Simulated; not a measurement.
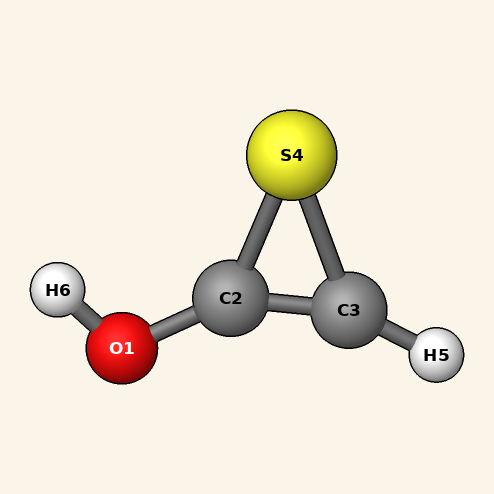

The questions are on Mulliken charges. The geometry was computed by an optimisation with PBE0-D4/def2-TZVP. No frequency run is at hand to confirm it as a minimum. Level of theory: RKS PBE0-D4/def2-TZVP.

> Which atom carries the highest charge (most positive or least negative)?

H6 (0.35 e).

> And the lowest?

O1 (−0.34 e).

Give the Mulliken charges atom by atom.

```
atom  value (e)
  O1      −0.34
  C2       0.17
  C3      −0.17
  S4      −0.20
  H5       0.19
  H6       0.35
```

Mulliken values depend strongly on the basis set and can even reverse the polarity of a bond.

Cost: the PBE0-D4/def2-TZVP run behind this (6 atoms in its input) needed 12 s of wall time on 2 threads of Intel Xeon 6975P-C. The host was shared, so the time is rough. The program was a development build.
